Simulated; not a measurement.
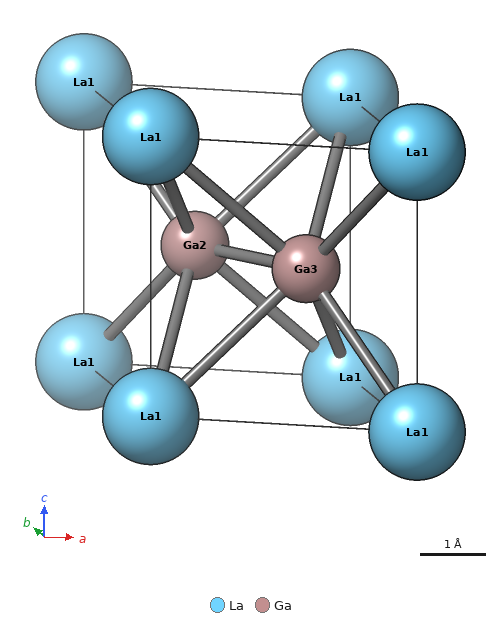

*The structure (ball-and-stick view of the cell of the calculation, seen slightly off an axis; atoms are numbered from 1 in the order of the input). An atom can appear more than once, as a periodic image.*

Near neighbours in the periodic cell (some may lie outside the picture): La has 12 Ga at 3.33 Å; Ga has 3 Ga at 2.48 Å and 6 La at 3.33 Å.

## Single-point calculation, with input and output: LaGa$_{2}$

The run: single-point calculation of LaGa$_{2}$ (3 atoms in the cell). Method and program: DFT, PBE, plane waves, PAW, no spin polarisation.

The structure was built on a prototype by a generator; it need not be a known phase. Figures and captions count atoms from 1; the log counts them from 0 in places.

## The program's output
```
Engine: dft, aarch64-unknown-linux-gnu
Pseudopotentials: kind: paw
Pseudopotential: La, paw, valence charge 11, recommended cutoff 420 eV (normal), La.paw
Pseudopotential: Ga, paw, valence charge 13, recommended cutoff 420 eV (normal), Ga.paw
Functional definition: PBE
  parameter kappa = 0.804
  parameter beta = 0.06672455060314922
  exchange = pbe_x(kappa = kappa, mu = beta*pi^2/3)
  correlation = pbe_c(beta = beta)
Crystal: 3 atoms, lattice volume = 71.162 Å³
Basis set: ecut = 420 eV, 1413 PW (Γ), exchange–correlation on 90×90×90 points (27 copies of the dense FFT grid, shifted against one another)
Bands: 23, of which v1, the nominal top of the filled ones, is band 19 counted from 1 (18 counted from 0)
Symmetry: 24 space group operations
Space group: P6/mmm (ITA 191), of the structure as read, at distance tolerance 4.1e-5 Å
k-points: 40 of 384
Non-local potential: La, projectors of the file, l = 0: 3, l = 1: 2, l = 2: 2, l = 3: 3
Non-local potential: Ga, projectors of the file, l = 0: 2, l = 1: 2, l = 2: 3, l = 3: 1
PAW form: soft (Blöchl's): semilocal exchange-correlation on the pseudo side does not see the compensation charge
PAW one-centre angular grid: La, 590 points (default); XC on 64 Gauss nodes
PAW one-centre angular grid: Ga, 590 points (default); XC on 64 Gauss nodes
Initial density: superposition of atomic densities (neutral atoms: chi_scale 0, normalization atom), corrected by the library's trained network
Initial wavefunctions: pseudopotential atomic-orbital guess
Functional: x = pbe(κ = 0.804, μ = 0.2195149727645171), c = pbe(β = 0.06672455060314922)
SCF iter   1: F=—  HF=-13818.239271 eV  |F-HF|=—  |Δ(HF+E_count)|=         —  Δρ=1.80e-3  dr2=5.55e-3  ethr=1.77e-3  ⟨swp⟩=5.3  Hψ=3662  notcnv=0
preconditioner: auto → Kerker (q_TF=auto, 2.447 Å⁻¹)  [metal: Δε(μ)=0.047 eV  Ē_g=13.524 eV  σ=0.050 eV  W_gap=0.47  n_scr=20 (ndim 8)  ℏωp=26.0 eV  f_vac=0.000  D(μ)=2.81/eV (n_scr^D=20)]
SCF iter   2: F=—  HF=-13818.237382 eV  |F-HF|=—  |Δ(HF+E_count)|=   1.89e-3  Δρ=1.28e-3  dr2=2.08e-3  ethr=1.50e-5  ⟨swp⟩=2.1  Hψ=1856  notcnv=0  defer=2
SCF iter   3: F=—  HF=-13818.237139 eV  |F-HF|=—  |Δ(HF+E_count)|=   2.44e-4  Δρ=7.64e-4  dr2=5.14e-4  ethr=5.61e-6  ⟨swp⟩=2.0  Hψ=1497  notcnv=0  defer=2
SCF iter   4: F=—  HF=-13818.236814 eV  |F-HF|=—  |Δ(HF+E_count)|=   3.25e-4  Δρ=2.24e-4  dr2=1.79e-5  ethr=1.39e-6  ⟨swp⟩=2.0  Hψ=1486  notcnv=0  defer=2
SCF iter   5: F=—  HF=-13818.236810 eV  |F-HF|=—  |Δ(HF+E_count)|=   3.45e-6  Δρ=5.81e-5  dr2=2.14e-6  ethr=4.85e-8  ⟨swp⟩=2.0  Hψ=1562  notcnv=0  defer=2
SCF iter   6: F=—  HF=-13818.236810 eV  |F-HF|=—  |Δ(HF+E_count)|=   6.34e-7  Δρ=2.09e-5  dr2=3.29e-7  ethr=5.80e-9  ⟨swp⟩=2.0  Hψ=1461  notcnv=0  defer=2
SCF iter   7: F=-13818.236809 eV  HF=-13818.236809 eV  |F-HF|=3.77e-8  |Δ(HF+E_count)|=   5.97e-8  Δρ=6.10e-6  dr2=2.80e-8  ethr=2.70e-10  ⟨swp⟩=4.1  Hψ=3290  notcnv=0
SCF 1 converged in 7 iterations: F = -13818.236809 eV  dr2 = 2.80e-8
  greatest PAW one-centre occupation: 0.994 electrons in one spin orbital (limit 2), on the Ga atom at site 2 (counted from 0), in its partial waves of l = 2
```

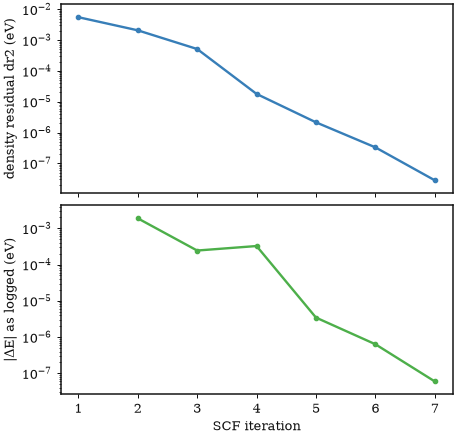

*Convergence of the self-consistent field: density residual dr2 and size of the energy change against the SCF iteration.*

The residual falls at every step.

```
SCF converged after 7 iterations
Free energy (F): -13818.236809 eV
Harris-Foulkes:  -13818.236809 eV  (|F-HF|=3.77e-8)
Internal energy: -13818.233487 eV  (E = F + TS)
E sigma→0 (E₀):  -13818.235148 eV
Entropy (-TS):   -0.003323 eV (-1.108 meV/atom)
Fermi energy:    10.449432 eV
--- Per-component energies (eV) ---
  E_band       = -87.964081
  E_kinetic    = 423.983254
  E_local      = -4385.954054  (includes V_loc(G=0)·N_el)
  E_nonlocal   = 939.416511
  E_hartree    = 2038.633129
  E_xc         = -278.996371
  E_vxc        = -265.419270  (∫ρ·V_xc dr)
  E_paw        = -9388.757208  (= ΣΔE_a)
  E_vpaw       = -877.263456  (= ΣTr[D̂ρ^β])
  E_aug_tail   = -0.000193  (compensation charges beyond the density's cutoff)
  E_ewald      = -3166.558555
  E_smearing   = -0.003323  (= −TS)
  E_closure    = -0.000000  (closes the sum)
  Σ components = -13818.236809   (vs F -13818.236809, Δ=0.00e0)
--- Forces (eV/Å), atoms counted from 1 ---
  atom   1  La    -0.00000000     0.00000000     0.00000000
  atom   2  Ga     0.00000000    -0.00000000     0.00000000
  atom   3  Ga    -0.00000000     0.00000000     0.00000000
  max |Σ_I F_I| component: 5.55e-17 eV/Å
--- Stress (GPa, compression-positive) ---
        1.325724       0.000000       0.000000
        0.000000       1.325724       0.000000
        0.000000       0.000000       1.185305
  P = ⅓ Tr σ = 1.2789 GPa (12.789 kbar)
```

This output came from the following input.

## Input
```yaml
crystal:
  lattice:
    - [4.303339360129, 0.0, 0.0]
    - [-2.151669680064, 3.726801206977, 0.0]
    - [0.0, 0.0, 4.437160125566]
  atoms:
    - { symbol: La, position: [-6.513488802845e-36, -2.918163323504e-36, 0.0] }
    - { symbol: Ga, position: [0.3333333333333, 0.6666666666667, 0.5] }
    - { symbol: Ga, position: [0.6666666666667, 0.3333333333333, 0.5] }
basis:
  ecutwfc: 420
  ecutrho_ratio: 4
  xc_grid: 3
kpoints:
  mp_grid: { grid: [8, 8, 6] }
hamiltonian:
  xc: pbe
scf:
  occupations: { method: gaussian, width: 0.05 }
output:
  forces: true
  stress: true
```

Command:
```bash
dft run input.yaml --threads 4 --pin off --max-ram 6144MiB --backend cpu --events-out ev --progress --plain --runs-dir out
```

## Key numbers

- outcome: converged
- space group (tolerance 0.01 Å): P6/mmm (191)
- electrons treated: 37
- free energy: −13818.2368 eV
- Fermi energy: 10.449 eV
- pressure: 1.28 GPa
- largest force (length of the vector): under 0.001 eV/Å
- hardware: 4 threads of Arm Neoverse V1, 24 GiB of memory available, shared host
- wall time: 1.2 s (CPU time 4.1 s)
- peak memory: 0.43 GiB

Settings chosen away from the usual ones: basis.xc_grid = 3.
